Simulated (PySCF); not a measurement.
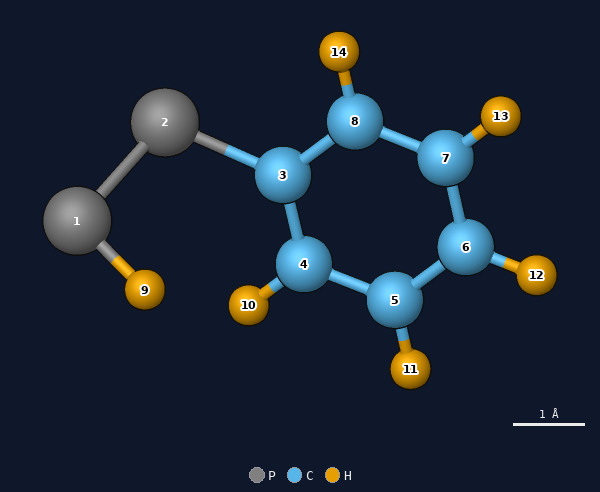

*The structure (ball-and-stick view, seen at a tilt; atoms are numbered from 1 in the order of the input).*

Bond lengths as drawn: C–C 1.38 to 1.39 Å, C–H 1.08 Å, C–P 1.83 Å, H–P 1.40 Å and P–P 2.03 Å.

## Excited-state calculation, with input and output: C$_{6}$H$_{6}$P$_{2}$

System: C$_{6}$H$_{6}$P$_{2}$.
Method: TDDFT PBE0/def2-SVPD, vertical, gas phase, core orbitals frozen in the response (PySCF 2.14.0).

The geometry comes from this level: GFN2-xTB. It belongs to a series of runs on one base structure; here: PBE0/def2-SVPD; 6 states; conv 1e-07.

### Output
```
final grid: 123336 points
cycle   1  E = -914.0033061348  dE =  1.223e+00  |g| = 2.993e-01  |ddm| = 1.686e+01
cycle   2  E = -913.9984070608  dE =  4.899e-03  |g| = 3.356e-01  |ddm| = 5.258e+00
cycle   3  E = -914.0299983984  dE = -3.159e-02  |g| = 3.730e-02  |ddm| = 2.108e+00
cycle   4  E = -914.0303395122  dE = -3.411e-04  |g| = 1.798e-02  |ddm| = 2.727e-01
cycle   5  E = -914.0304587747  dE = -1.193e-04  |g| = 3.815e-03  |ddm| = 1.140e-01
cycle   6  E = -914.0304615949  dE = -2.820e-06  |g| = 2.005e-03  |ddm| = 2.157e-02
cycle   7  E = -914.0304627670  dE = -1.172e-06  |g| = 5.262e-04  |ddm| = 8.340e-03
cycle   8  E = -914.0304628461  dE = -7.914e-08  |g| = 2.241e-04  |ddm| = 2.593e-03
converged SCF energy = -914.0304628461

Static polarisability (au): isotropic 122.477, principal 83.486 114.618 169.327

Singlet excitations
state   eV       nm        f      main configurations
  1   3.1978    387.7   0.03511   H->L 0.77, H-1->L 0.19
  2   3.8114    325.3   0.00604   H-2->L 0.54, H-3->L 0.45
  3   4.1018    302.3   0.01470   H-3->L 0.42, H-2->L 0.31, H-1->L 0.23
  4   4.2645    290.7   0.10261   H-1->L 0.41, H->L 0.17, H-4->L 0.14
  5   4.9612    249.9   0.02411   H-4->L 0.78, H-1->L 0.12
  6   5.2305    237.0   0.01435   H->L+1 0.53, H->L+2 0.24

Triplet excitations (Tamm-Dancoff, eV): 2.0455 2.5839
```

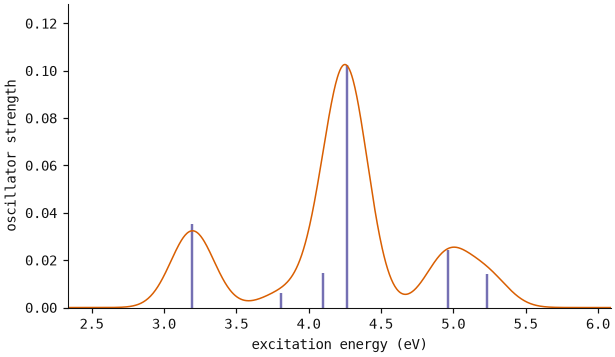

*Computed excitations as sticks (degenerate states added up, dark ones marked on the axis), with a Gaussian envelope of 0.35 eV full width at half maximum, scaled to the tallest.*

Of the 6 states the lowest lies at 3.20 eV (f = 0.035); the strongest line is at 4.26 eV, or 291 nm (f = 0.103).

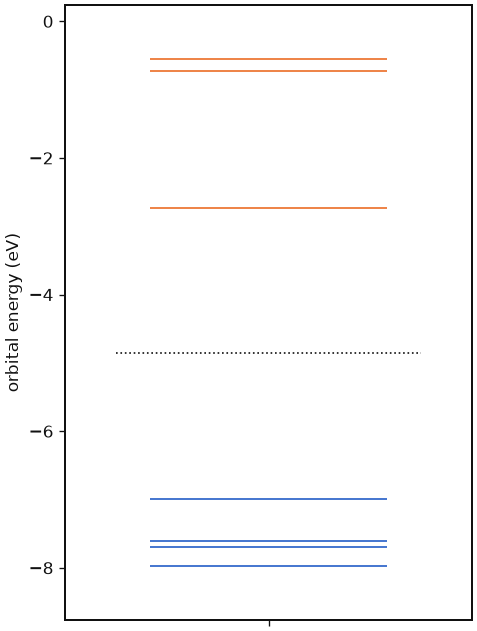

*Orbital energies near the frontier; the dotted line parts filled from empty levels, and levels within 0.02 eV of each other stand side by side.*

Highest filled −6.99 eV, lowest empty −2.73 eV, 4.26 eV apart.

The run was set up as follows.

### Input
```
{"job": {"kind": "uv", "xc": "PBE0", "basis": "def2-SVPD", "nstates": 6, "ntriplets": 2, "tda": false, "scf": {"conv": 1e-07}}, "charge": 0, "multiplicity": 1}
P      3.585288    -0.713426     0.001331
P      1.953935    -1.901272    -0.240942
C      0.531600    -0.759563    -0.114146
C      0.413639     0.373536    -0.914405
C     -0.697257     1.188299    -0.806315
C     -1.699162     0.882688     0.100481
C     -1.593827    -0.250088     0.890697
C     -0.491947    -1.076087     0.775053
H      2.935855     0.518408     0.183406
H      1.193433     0.610913    -1.627150
H     -0.782135     2.063720    -1.433550
H     -2.564083     1.523172     0.186045
H     -2.375920    -0.494455     1.594325
H     -0.410095    -1.966317     1.383004
```

The first line tells a small driver script what to run in PySCF; the rest is the geometry in Å.

Launched with:
```bash
OMP_NUM_THREADS=1 python <driver script> task.json out
```

### Summary

- outcome: converged
- total energy: −914.030463 hartree
- HOMO: −6.99 eV
- LUMO: −2.73 eV
- dipole moment: 2.38 D
- mean polarisability: 122.48 a.u.
- lowest singlet excitation: 3.20 eV
- hardware: 1 CPU thread, shared host
- wall time: 19 s
- peak memory: 0.92 GiB

### Notes

Settings chosen away from the usual ones: PBE0/def2-SVPD; 6 states; conv 1e-07.

Hardware: one thread of AMD EPYC 9R14. The machine was shared with other jobs.
